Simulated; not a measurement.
# Into the barrier: Re/LiH/Ir

The density of states of Re/LiH/Ir, layer by layer along the current (PBE). Dotted lines bound the barrier, the dashed one is the Fermi level; the scale's end colour stands for higher values too. The parts are Re hcp (0001), LiH rock salt (111) and Ir fcc (111). To fit on one net, parts of the stack are strained in the plane by up to 2.3 %. Spin–orbit coupling is left out. The barrier's end planes leave it with Li₄H₃ in the cell rather than whole units of LiH. The stack stands between vacuum, so its outermost layers are free surfaces.

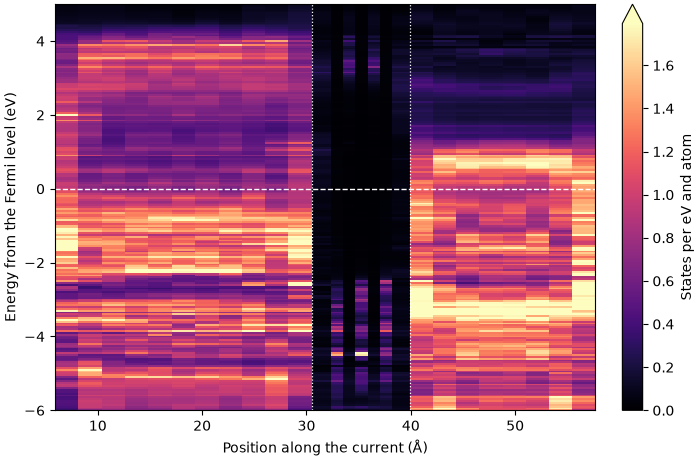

Within 0.15 eV of the Fermi level the layers inside the left electrode have about 0.72 states per eV and atom and those inside the right one about 0.90; the barrier's first layer has 0.078 (Li), its last one 0.061 (Li), and those between them 0.0052 to 0.019 (H) and 0.0053 to 0.0089 (Li). States of a metal reach a little way into an insulator beside it; here few of them are left in the middle.

Unless a measurement is named, the values are calculated.

The run (SCF, transmission and DOS, PBE, Li4Re11H3Ir8, 26 atoms, k-mesh 12×12×1, cutoff 420 eV) took 2.5 min on 4 threads of Arm Neoverse V1, shared host.
